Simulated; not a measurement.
# TaN/AlN/RuAl: conductance against the thickness of the layer, part 4 of 7

Wanted: T(E), the conductance and its decay constant for TaN/AlN/RuAl. The lower electrode is TaN rock salt(001), the upper one RuAl B2(001); the barrier is AlN zinc blende(001) (N and Al faces). In the first transport cell, after relaxation, the nearest pair of electrode and barrier is Ta–N at 2.21 Å, at a slant, at the lower face and Al–Al at 2.85 Å, at a slant, at the upper one. All share a net of side 3.118 Å, which strains the lower electrode by -0.2 %, the upper one by +3.9 % and the barrier by +0.2 %, against typed lattice constants near PBE's. The first steps treat the bulk electrodes alone.

PBE DFT, plane waves, PAW files (the session's first sound run).

So far, transmission at the Fermi level (a spin, zone mean): step 5 (the open system: T(E)) 5.0e-4. Also channels of the lower lead: step 5 1.94.

**6. Conductance, atomic planes in the barrier 4, gap between the electrodes 7.05 Å**

Level of this step: PBE DFT, plane waves, PAW files; ballistic transmission by layer matching between semi-infinite leads.

System of this step: TaN/AlN/RuAl. The cell holds 43 atoms: 14 N, 12 Ta, 10 Al and 7 Ru. Its edges and angles: a = 3.118 Å, b = 3.118 Å, c = 65.498 Å, α = 90.0°, β = 90.0°, γ = 90.0°. Regions: left electrode, 24 atoms (12 N and 12 Ta); barrier, 4 atoms (2 N and 2 Al); right electrode, 15 atoms (8 Al and 7 Ru). Vacuum lies along c.

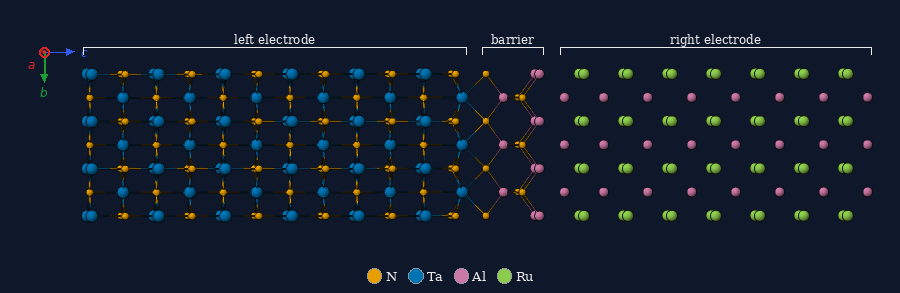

The cell of this step (nitrogen orange, tantalum blue, aluminium pink, ruthenium green). 1×3×1 cells are drawn. Some periodic images of atoms are drawn too.

The conductance needs T(E) within ten thermal energies of the Fermi level, on steps under 1.5 kT, and a finer mesh (26×26), since the current can rest on few wavevectors.

input.yaml

```yaml
crystal:
  lattice:
    - [3.118, 0.0, 0.0]
    - [0.0, 3.118, 0.0]
    - [0.0, 0.0, 65.4984870747]
  atoms:
    - { symbol: "N", position: [0.5, 0.5, 0.1068726976] }
    - { symbol: Ta, position: [0.0, 0.0, 0.1068726976] }
    - { symbol: "N", position: [0.0, 0.0, 0.1406274884] }
    - { symbol: Ta, position: [0.5, 0.5, 0.1406274884] }
    - { symbol: "N", position: [0.5, 0.5, 0.1743822791] }
    - { symbol: Ta, position: [0.0, 0.0, 0.1743822791] }
    - { symbol: "N", position: [0.0, 0.0, 0.2081370699] }
    - { symbol: Ta, position: [0.5, 0.5, 0.2081370699] }
    - { symbol: "N", position: [0.5, 0.5, 0.2418918607] }
    - { symbol: Ta, position: [0.0, 0.0, 0.2418918607] }
    - { symbol: "N", position: [0.0, 0.0, 0.2756466515] }
    - { symbol: Ta, position: [0.5, 0.5, 0.2756466515] }
    - { symbol: "N", position: [0.5, 0.5, 0.3094014423] }
    - { symbol: Ta, position: [0.0, 0.0, 0.3094014423] }
    - { symbol: "N", position: [0.0, 0.0, 0.3431562331] }
    - { symbol: Ta, position: [0.5, 0.5, 0.3431562331] }
    - { symbol: "N", position: [0.5, 0.5, 0.3769110239] }
    - { symbol: Ta, position: [0.0, 0.0, 0.3769110239] }
    - { symbol: "N", position: [0.0, 0.0, 0.4106658147] }
    - { symbol: Ta, position: [0.5, 0.5, 0.4106658147] }
    - { symbol: "N", position: [0.5, 0.5, 0.4444206055] }
    - { symbol: Ta, position: [0.0, 0.0, 0.4444206055] }
    - { symbol: "N", position: [0.0, 0.0, 0.4745435437] }
    - { symbol: Ta, position: [0.5, 0.5, 0.4834611977] }
    - { symbol: "N", position: [0.5, 0.0, 0.5074027649] }
    - { symbol: Al, position: [0.5, 0.5, 0.5250932237] }
    - { symbol: "N", position: [0.0, 0.5, 0.5419725469] }
    - { symbol: Al, position: [0.0, 0.0, 0.5592188027] }
    - { symbol: Al, position: [0.5, 0.5, 0.5866860762] }
    - { symbol: Ru, position: [0.0, 0.0, 0.6041796902] }
    - { symbol: Al, position: [0.5, 0.5, 0.6264064296] }
    - { symbol: Ru, position: [0.0, 0.0, 0.648633169] }
    - { symbol: Al, position: [0.5, 0.5, 0.6708599084] }
    - { symbol: Ru, position: [0.0, 0.0, 0.6930866478] }
    - { symbol: Al, position: [0.5, 0.5, 0.7153133872] }
    - { symbol: Ru, position: [0.0, 0.0, 0.7375401266] }
    - { symbol: Al, position: [0.5, 0.5, 0.759766866] }
    - { symbol: Ru, position: [0.0, 0.0, 0.7819936054] }
    - { symbol: Al, position: [0.5, 0.5, 0.8042203448] }
    - { symbol: Ru, position: [0.0, 0.0, 0.8264470842] }
    - { symbol: Al, position: [0.5, 0.5, 0.8486738236] }
    - { symbol: Ru, position: [0.0, 0.0, 0.870900563] }
    - { symbol: Al, position: [0.5, 0.5, 0.8931273024] }
kpoints:
  mp_grid: { grid: [10, 10, 1] }
scf:
  occupations: { method: fermi_dirac, width: 0.1 }
  max_iter: 150
hamiltonian:
  xc: pbe
output:
  transmission:
    kmesh: [26, 26]
    e_range: [-0.26, 0.27]
    de: 0.0375
    leads: [[10, 12], [35, 37]]
```

The run is started by

```
$ dft run input.yaml --threads 4 --pin off --max-ram 12288MiB --backend cpu --events-out ev --progress --plain --runs-dir out
```

Numbers of over 12 decimals in the logs are rounded to 6 here.

The program printed:

```text
[...]
Crystal: 43 atoms, lattice volume = 636.771 Å³
Basis set: ecut = 420 eV, 12547 PW (Γ)
Bands: 227, of which v1, the nominal top of the filled ones, is band 184 counted from 1 (183 counted from 0)
Symmetry: 4 space group operations
[...]
k-points: 36 of 100
[...]
SCF iter   1: F=—  HF=-171118.862362 eV  |F-HF|=—  |Δ(HF+E_count)|=         —  Δρ=6.12e-3  dr2=1.47e1  ethr=1.77e-3  ⟨swp⟩=8.5  Hψ=37140  notcnv=0  defer=20
[...]
SCF iter  10: F=-171118.796755 eV  HF=-171118.796755 eV  |F-HF|=3.74e-8  |Δ(HF+E_count)|=   7.36e-9  Δρ=8.31e-7  dr2=4.29e-8  ethr=2.72e-11  ⟨swp⟩=12.2  Hψ=21598  notcnv=0
the search or the solves at the SCF's close seem to have found levels that the self-consistency loop had missed (the run counts 1). By its estimate they hold under 1e-12 electrons; where the run keeps them, the occupations were computed again with them
SCF 1 converged in 10 iterations: F = -171118.796755 eV  dr2 = 4.29e-8
[...]
transmission: 1098 of 10976 steps passed
transmission: 2196 of 10976 steps passed
[...]
transmission: 10976 of 10976 steps passed
SCF converged after 10 iterations
Free energy (F): -171118.796755 eV
[...]
Internal energy: -171118.057880 eV  (E = F + TS)
E sigma→0 (E₀):  -171118.427317 eV
Entropy (-TS):   -0.738874 eV (-17.183 meV/atom)
Fermi energy:    13.578754 eV
[...]
--- Band table (eV; the first three rows and the last of 36) ---
  k-point 0: bands = [... 180 lower, 12.9106, 13.0099, 13.0100, 13.1067, 13.3535, 13.3549, 13.3829, 13.4375, ... 39 higher]
  k-point 1: bands = [... 180 lower, 12.9067, 12.9255, 12.9320, 13.1678, 13.1752, 13.2054, 13.2543, 13.3242, ... 39 higher]
  k-point 2: bands = [... 180 lower, 12.7555, 12.7720, 12.8126, 12.9017, 12.9933, 13.0059, 13.0917, 13.0974, ... 39 higher]
  k-point 35: bands = [... 180 lower, 14.1517, 14.2847, 14.2910, 14.4853, 14.5699, 14.6027, 14.6587, 14.6911, ... 39 higher]
--- Transmission ---
  basis      : 89 plane waves across, 56 finite elements along
  points     : 196, standing for a mesh of 26 x 26
  filling    : by the input's occupations and mesh, since the crystals that have channels conduct as metals do. If one of these is a semiconductor, that mesh has misplaced its level
[...]
filled         : 3.3 meV under the level at which it is neutral
    channels       : 1.804734e0 a spin
    conductance    : 1.4556e15 S/m² at 300 K; may be off by some 0.0 % by where its bands' edges are placed, 6.1 % from the k-mesh, 0.0 % from the distance to neutral
    slowest decay  : 0.0035 /Å at (0.4231, 0.3462)
[...]
filled         : 37.4 meV over the level at which it is neutral
    channels       : 1.579882e0 a spin
[...]
slowest decay  : 0.0945 /Å at (0.1923, 0.1923)
  junction   : crystal 0 to crystal 1, 18.46 to 46.82 Å
    transmission   : 2.039623e-2 a spin
    conductance    : 1.7284e13 S/m² at 300 K (1.8932e13 on every other point, 1.6927e13 on every other energy)
    error estimate : 2.1 % from the energy spacing and 0.1 % from band edges of the leads and from resonances (wavevectors taken as independent; lower de), 17.7 % from the k-mesh, 12.9 % from the steps of its leads' Hamiltonians or their offsets (lay more layers), 2.0 % from the distance to neutral
    resistance     : 5.7115e-2 Ω µm² beyond half of each lead's own
```

It took 13 min on 4 threads of Arm Neoverse V2, shared host; peak memory 5.3 GiB; 39 min of CPU time.

This step gave:

```
free energy                                         : -171118.7968 eV
Fermi energy                                        : 13.58 eV
transmission at the Fermi level (a spin, zone mean) : 0.02040
channels of the lower lead                          : 1.805
channels of the upper lead                          : 1.580
potential step in the lower lead                    : 7.3 meV
ballistic conductance of the lower lead             : 1.46e15 S/m²
ballistic conductance of the upper lead             : 1.26e15 S/m²
junction conductance                                : 1.73e13 S/m²
error estimates by source, in the log's order       : 2.1, 0.1, 17.7, 12.9, 2 %
resistance-area product beyond the leads            : 0.05711 Ω um²
```

One spin. Transmission, zone mean against energy, zero at the Fermi level:

| energy (eV) | transmission, zone mean |
| --- | --- |
| -0.260 | 0.0345 |
| -0.223 | 0.0319 |
| -0.185 | 0.0289 |
| -0.147 | 0.0262 |
| -0.110 | 0.0227 |
| -0.072 | 0.0203 |
| -0.035 | 0.0229 |
| 0.003 | 0.0204 |
| 0.040 | 0.0200 |
| 0.077 | 0.0181 |
| 0.115 | 0.0202 |
| 0.152 | 0.0203 |
| 0.190 | 0.0201 |
| 0.228 | 0.0289 |
| 0.265 | 0.0243 |

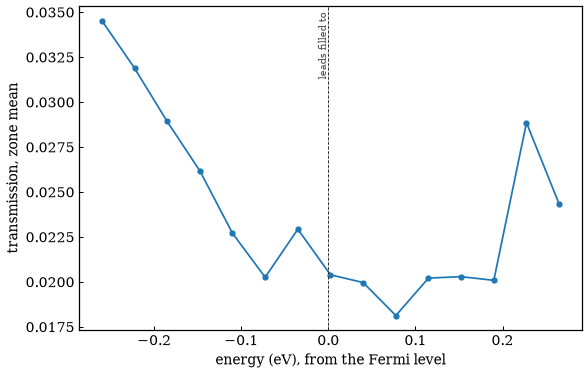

Transmission, zone mean against energy.

One spin. The open channels, zone mean by energy, zero at the Fermi level:

| energy (eV) | lower lead | upper lead |
| --- | --- | --- |
| -0.260 | 1.78 | 2.00 |
| -0.223 | 1.84 | 1.95 |
| -0.185 | 1.83 | 1.87 |
| -0.147 | 1.80 | 1.83 |
| -0.110 | 1.80 | 1.77 |
| -0.072 | 1.82 | 1.72 |
| -0.035 | 1.82 | 1.63 |
| 0.003 | 1.80 | 1.58 |
| 0.040 | 1.84 | 1.51 |
| 0.077 | 1.84 | 1.43 |
| 0.115 | 1.87 | 1.38 |
| 0.152 | 1.85 | 1.31 |
| 0.190 | 1.91 | 1.22 |
| 0.228 | 1.96 | 1.15 |
| 0.265 | 1.94 | 1.05 |

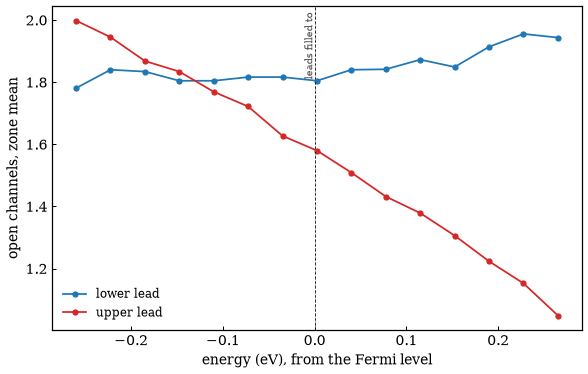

Open channels, zone mean against energy.

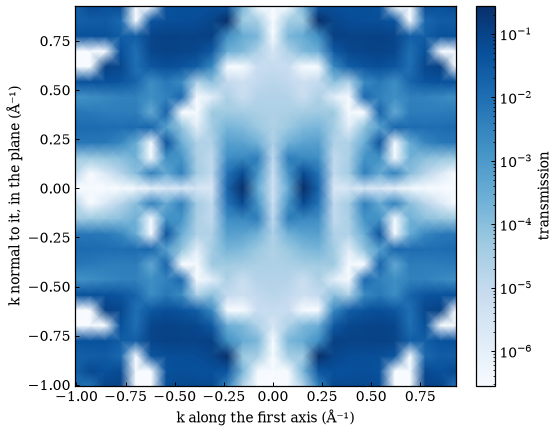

Transmission over k1 and k2. At 0.0025 eV from the Fermi level; zeros and values more than six decades under the largest are shown at that floor.

G = 1.7e13 S/m² (1/G = 0.0579 Ω µm²). The largest error estimate is 18 %, from the mesh across the current. In the worse lead the potential repeats within 9.2 meV, which the program lets pass, though it still puts 13 % of error on the junction's conductance through them. By hand, Landauer's formula with T at one energy: G = (e²/h) ΣT / A = 3.874e-5 S × 0.0408 / 9.722 Å² = 1.6e13 S/m², with T summed over both spins. The printed value averages T over the Fermi window and is 1.1 times this.

**7. Conductance, atomic planes in the barrier 6, gap between the electrodes 9.25 Å**

System of this step: TaN/AlN/RuAl. The cell holds 45 atoms: 15 N, 12 Ta, 11 Al and 7 Ru. Its edges and angles: a = 3.118 Å, b = 3.118 Å, c = 67.699 Å, α = 90.0°, β = 90.0°, γ = 90.0°. Regions: left electrode, 24 atoms (12 N and 12 Ta); barrier, 6 atoms (3 N and 3 Al); right electrode, 15 atoms (8 Al and 7 Ru). Vacuum lies along c.

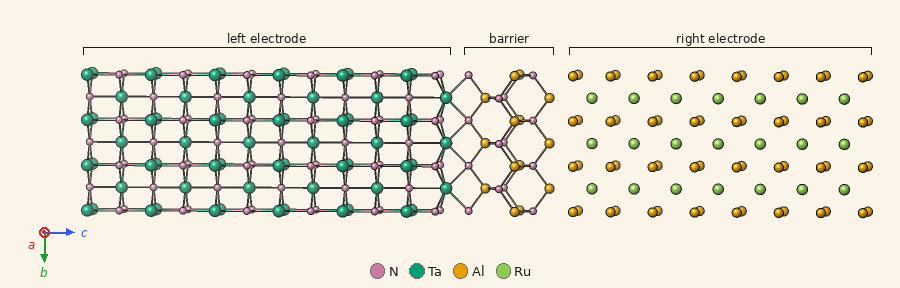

The cell of this step (nitrogen pink, tantalum teal, aluminium orange, ruthenium green). 1×3×1 cells are drawn. Some periodic images of atoms are drawn too.

Barrier layers are added or taken out in the middle, and the relaxed faces stay.

input.yaml

```yaml
crystal:
  lattice:
    - [3.118, 0.0, 0.0]
    - [0.0, 3.118, 0.0]
    - [0.0, 0.0, 67.6986362855]
  atoms:
    - { symbol: "N", position: [0.5, 0.5, 0.103399424] }
    - { symbol: Ta, position: [0.0, 0.0, 0.103399424] }
    - { symbol: "N", position: [0.0, 0.0, 0.1360572123] }
    - { symbol: Ta, position: [0.5, 0.5, 0.1360572123] }
    - { symbol: "N", position: [0.5, 0.5, 0.1687150005] }
    - { symbol: Ta, position: [0.0, 0.0, 0.1687150005] }
    - { symbol: "N", position: [0.0, 0.0, 0.2013727888] }
    - { symbol: Ta, position: [0.5, 0.5, 0.2013727888] }
    - { symbol: "N", position: [0.5, 0.5, 0.234030577] }
    - { symbol: Ta, position: [0.0, 0.0, 0.234030577] }
    - { symbol: "N", position: [0.0, 0.0, 0.2666883653] }
    - { symbol: Ta, position: [0.5, 0.5, 0.2666883653] }
    - { symbol: "N", position: [0.5, 0.5, 0.2993461535] }
    - { symbol: Ta, position: [0.0, 0.0, 0.2993461535] }
    - { symbol: "N", position: [0.0, 0.0, 0.3320039418] }
    - { symbol: Ta, position: [0.5, 0.5, 0.3320039418] }
    - { symbol: "N", position: [0.5, 0.5, 0.36466173] }
    - { symbol: Ta, position: [0.0, 0.0, 0.36466173] }
    - { symbol: "N", position: [0.0, 0.0, 0.3973195182] }
    - { symbol: Ta, position: [0.5, 0.5, 0.3973195182] }
    - { symbol: "N", position: [0.5, 0.5, 0.4299773065] }
    - { symbol: Ta, position: [0.0, 0.0, 0.4299773065] }
    - { symbol: "N", position: [0.0, 0.0, 0.4591212744] }
    - { symbol: Ta, position: [0.5, 0.5, 0.467749112] }
    - { symbol: "N", position: [0.5, 0.0, 0.4909125983] }
    - { symbol: Al, position: [0.5, 0.5, 0.508028132] }
    - { symbol: "N", position: [0.0, 0.5, 0.5243588912] }
    - { symbol: Al, position: [0.0, 0.0, 0.5404670485] }
    - { symbol: "N", position: [0.5, 0.0, 0.5566702282] }
    - { symbol: Al, position: [0.5, 0.5, 0.5735438239] }
    - { symbol: Al, position: [0.0, 0.0, 0.6001184339] }
    - { symbol: Ru, position: [0.5, 0.5, 0.6170435201] }
    - { symbol: Al, position: [0.0, 0.0, 0.638547909] }
    - { symbol: Ru, position: [0.5, 0.5, 0.6600522979] }
    - { symbol: Al, position: [0.0, 0.0, 0.6815566868] }
    - { symbol: Ru, position: [0.5, 0.5, 0.7030610758] }
    - { symbol: Al, position: [0.0, 0.0, 0.7245654647] }
    - { symbol: Ru, position: [0.5, 0.5, 0.7460698536] }
    - { symbol: Al, position: [0.0, 0.0, 0.7675742425] }
    - { symbol: Ru, position: [0.5, 0.5, 0.7890786314] }
    - { symbol: Al, position: [0.0, 0.0, 0.8105830203] }
    - { symbol: Ru, position: [0.5, 0.5, 0.8320874092] }
    - { symbol: Al, position: [0.0, 0.0, 0.8535917981] }
    - { symbol: Ru, position: [0.5, 0.5, 0.8750961871] }
    - { symbol: Al, position: [0.0, 0.0, 0.896600576] }
kpoints:
  mp_grid: { grid: [10, 10, 1] }
scf:
  occupations: { method: fermi_dirac, width: 0.1 }
  max_iter: 150
hamiltonian:
  xc: pbe
output:
  transmission:
    kmesh: [26, 26]
    e_range: [-0.26, 0.27]
    de: 0.0375
    leads: [[10, 12], [37, 39]]
```

The program printed:

```text
[...]
Crystal: 45 atoms, lattice volume = 658.161 Å³
Basis set: ecut = 420 eV, 12987 PW (Γ)
Bands: 233, of which v1, the nominal top of the filled ones, is band 188 counted from 1 (187 counted from 0)
Symmetry: 4 space group operations
[...]
k-points: 36 of 100
[...]
SCF iter   1: F=—  HF=-172043.064155 eV  |F-HF|=—  |Δ(HF+E_count)|=         —  Δρ=6.13e-3  dr2=1.32e1  ethr=1.77e-3  ⟨swp⟩=9.0  Hψ=38697  notcnv=0  defer=25
[...]
SCF iter  10: F=-172042.992752 eV  HF=-172042.992752 eV  |F-HF|=4.55e-8  |Δ(HF+E_count)|=   1.98e-9  Δρ=7.97e-7  dr2=5.23e-8  ethr=2.66e-11  ⟨swp⟩=12.2  Hψ=25852  notcnv=0
SCF 1 converged in 10 iterations: F = -172042.992752 eV  dr2 = 5.23e-8
[...]
transmission: 1157 of 11564 steps passed
transmission: 2313 of 11564 steps passed
[...]
transmission: 11564 of 11564 steps passed
SCF converged after 10 iterations
Free energy (F): -172042.992752 eV
[...]
Internal energy: -172042.251243 eV  (E = F + TS)
E sigma→0 (E₀):  -172042.621998 eV
Entropy (-TS):   -0.741509 eV (-16.478 meV/atom)
Fermi energy:    13.433175 eV
[...]
--- Band table (eV; the first three rows and the last of 36) ---
  k-point 0: bands = [... 184 lower, 12.7647, 12.8644, 12.8645, 12.9617, 13.2076, 13.2090, 13.2374, 13.2618, ... 41 higher]
  k-point 1: bands = [... 184 lower, 12.7628, 12.7796, 12.7867, 13.0220, 13.0297, 13.0598, 13.1094, 13.1784, ... 41 higher]
  k-point 2: bands = [... 184 lower, 12.6156, 12.6252, 12.6670, 12.7566, 12.8526, 12.8599, 12.9466, 12.9517, ... 41 higher]
  k-point 35: bands = [... 184 lower, 14.0026, 14.1375, 14.1461, 14.3398, 14.4244, 14.4497, 14.5132, 14.5245, ... 41 higher]
--- Transmission ---
  basis      : 89 plane waves across, 59 finite elements along
  points     : 196, standing for a mesh of 26 x 26
[...]
filled         : 3.0 meV under the level at which it is neutral
    channels       : 1.804734e0 a spin
[...]
slowest decay  : 0.0036 /Å at (0.4231, 0.3462)
[...]
filled         : 37.3 meV over the level at which it is neutral
    channels       : 1.579882e0 a spin
[...]
slowest decay  : 0.0944 /Å at (0.1923, 0.1923)
  junction   : crystal 0 to crystal 1, 18.46 to 49.02 Å
    transmission   : 8.840584e-3 a spin
[...]
resistance     : 2.4328e-1 Ω µm² beyond half of each lead's own
```

Wall time 14 min (4 threads); peak memory 5.6 GiB.

Numbers from this step:

| Quantity | Value |
| --- | --- |
| free energy | -172042.9928 eV |
| Fermi energy | 13.43 eV |
| transmission at the Fermi level (a spin, zone mean) | 0.008841 |
| potential step in the lower lead | 7.4 meV |
| junction conductance | 4.10e12 S/m² |
| error estimates by source, in the log's order | 1.5, 0.2, 30.4, 21.9, 12 % |
| resistance-area product beyond the leads | 0.2433 Ω um² |

One spin. Table of transmission, zone mean by energy, zero at the Fermi level:

| energy (eV) | transmission, zone mean |
| --- | --- |
| -0.260 | 0.00616 |
| -0.223 | 0.00490 |
| -0.185 | 0.00478 |
| -0.147 | 0.00363 |
| -0.110 | 0.00322 |
| -0.072 | 0.00312 |
| -0.035 | 0.00358 |
| 0.003 | 0.00884 |
| 0.040 | 0.00740 |
| 0.077 | 0.00536 |
| 0.115 | 0.00620 |
| 0.152 | 0.0103 |
| 0.190 | 0.00503 |
| 0.228 | 0.00734 |
| 0.265 | 0.00446 |

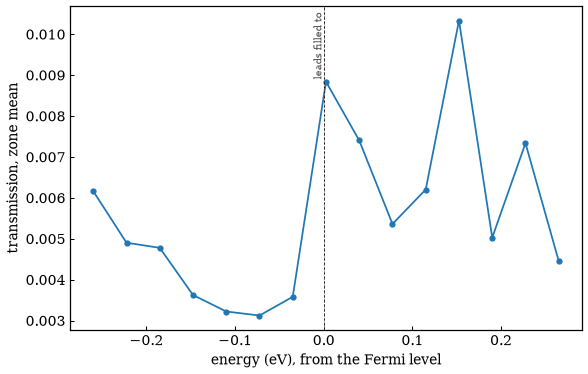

Transmission, zone mean against energy.

One spin. Open channels, zone mean against energy, zero at the Fermi level:

| energy (eV) | lower lead | upper lead |
| --- | --- | --- |
| -0.260 | 1.78 | 2.00 |
| -0.223 | 1.84 | 1.95 |
| -0.185 | 1.83 | 1.87 |
| -0.147 | 1.80 | 1.83 |
| -0.110 | 1.80 | 1.77 |
| -0.072 | 1.80 | 1.72 |
| -0.035 | 1.81 | 1.63 |
| 0.003 | 1.80 | 1.58 |
| 0.040 | 1.84 | 1.51 |
| 0.077 | 1.84 | 1.43 |
| 0.115 | 1.87 | 1.38 |
| 0.152 | 1.85 | 1.31 |
| 0.190 | 1.91 | 1.22 |
| 0.228 | 1.96 | 1.15 |
| 0.265 | 1.94 | 1.05 |

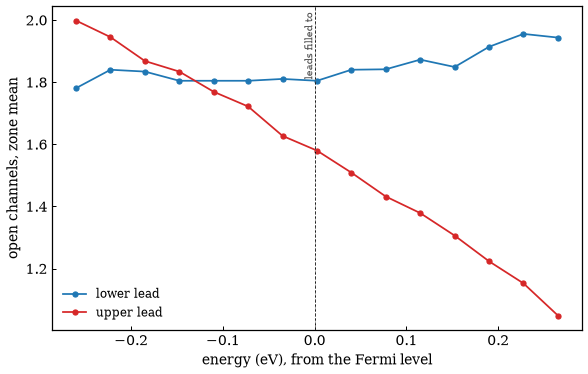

Open channels, zone mean against energy.

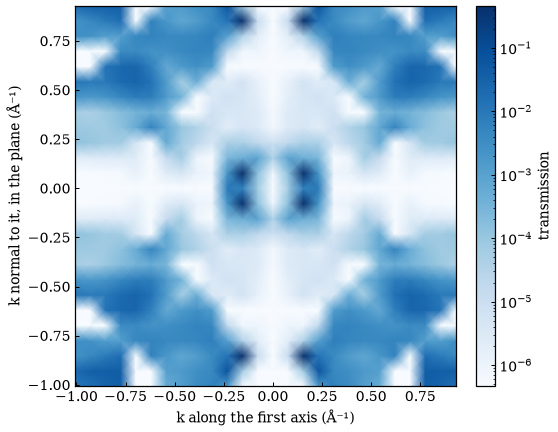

Transmission over k1 and k2. At 0.0025 eV from the Fermi level; zeros and values more than six decades under the largest are shown at that floor.

G = 4.1e12 S/m² (1/G = 0.244 Ω µm²), 0.24 times the step before of this kind. The largest error estimate is 30 %, from the mesh across the current. In the worse lead the potential repeats within 9.2 meV, which the program lets pass, though it still puts 22 % of error on the junction's conductance through them.

[end of part 4 of 7]

[Logs are printed without paths, hosts, clocks, repeated set-up lines and the standing remarks that a program may print on its own settings, such as how far it seeks lower states.]

[Hosts, paths, dates, database ids (printed as entryN), source tags and the programs' standing remarks are cut or masked in the printed files.]
